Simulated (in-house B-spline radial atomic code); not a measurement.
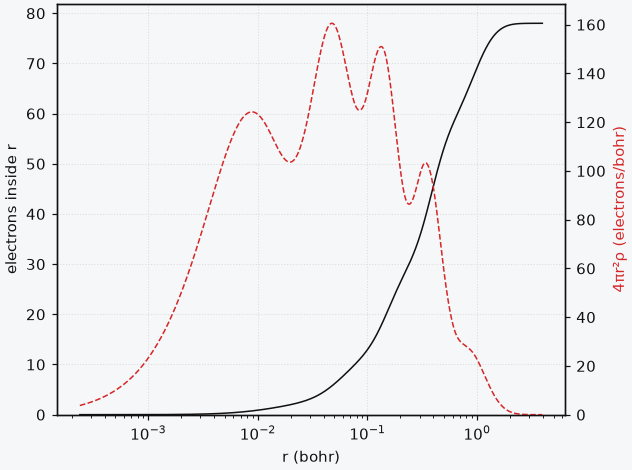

Po⁶⁺ (Z = 84, 78 electrons); electrons: [Xe] 4f14 5d10. Computed with an in-house B-spline radial code: scalar-relativistic (spin-free one-electron X2C) Hartree-Fock, spin-polarised, average of configuration, Fermi nucleus, basis-set limit. Radial functions and radii carry no picture-change correction.

The plot shows the number of electrons inside radius r (solid) and the radial density 4πr²ρ (dashed).

### Describe it and give its main numbers.

The count levels off at 78 electrons. Half of them lie within 0.335 bohr, 90 % within 1.05 bohr and 99 % within 1.76 bohr. The radial density has minima at 0.020, 0.085 and 0.24 bohr, where the count stands at 2.0, 11.0 and 30.0; these part the shells that the density resolves.

Time and hardware: the run behind this took 0.59 s on one thread (processor not recorded).
